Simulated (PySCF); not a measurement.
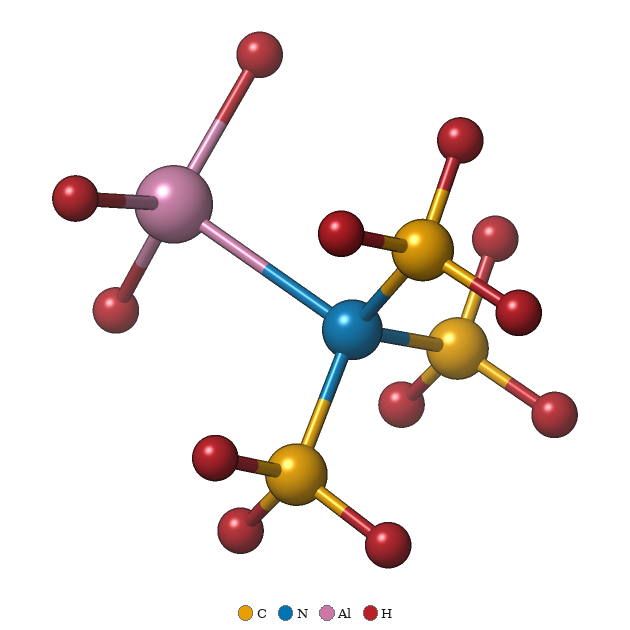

Figure made from data computed with PySCF.

Ball-and-stick drawing of a structure. Every bond is drawn as one stick, whatever its order.

What does the picture show?

Formula C3H12AlN. Its SMILES string is `C[N+](C)(C)[AlH3-]`. The point group is C3v. Coordination: 3 C tetrahedral; 1 N tetrahedral; 1 Al tetrahedral.

Timing: the PBE0-D3(BJ)/def2-SVP geometry optimisation behind this (17 atoms in its input) needed 22 s (wall time) on one thread (processor not recorded).
